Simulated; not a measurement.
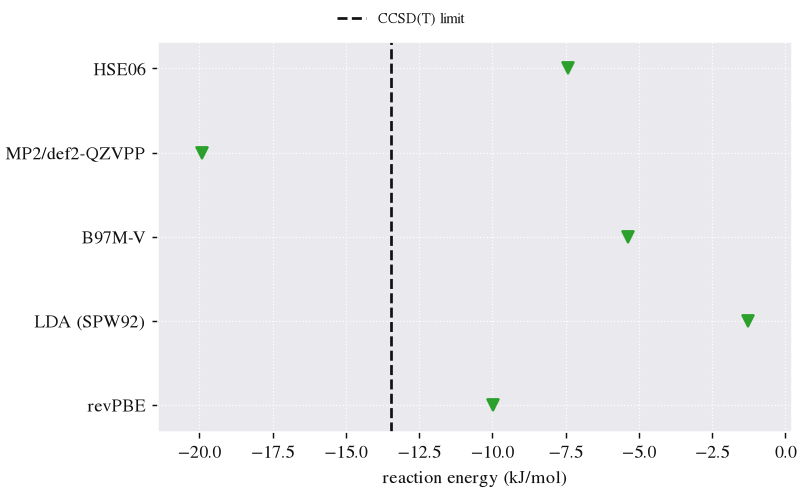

Electronic reaction energy of CH₅BO₂ (BOCO) + BAsH₄ (B[AsH2]) → CH₆AsBO (B[AsH]CO) + BH₃O (BO) (SMILES in brackets) at several levels (functionals in def2-TZVPP unless a basis is named), isolated molecules at PBE0-D4 triple-zeta geometries, minima by their frequencies, no zero-point or thermal terms. The line is frozen-core CCSD(T) at the basis limit (MP2 extrapolated from triple and quadruple zeta, plus CCSD(T) less MP2 in a smaller set). No dispersion term is added to HSE06 and revPBE. The distance of MP2/def2-QZVPP to the limit includes basis error.

### What do zero-point energy and temperature add?

Zero-point change 2.5 kJ/mol; at 298.15 K and 1 bar the CCSD(T) limit plus thermal terms gives an enthalpy of reaction of −9.4 and a free energy of −10.4 kJ/mol (harmonic PBE0-D4 modes, ideal gas).

### What range do the values span, the line included?

From −19.9 kJ/mol (MP2/def2-QZVPP) to −1.3 kJ/mol (LDA (SPW92)).

Caveats: no scalar relativity up to krypton; outer-core shells are correlated without core-valence functions, which makes the correlated values less sure; one conformer of each flexible molecule.
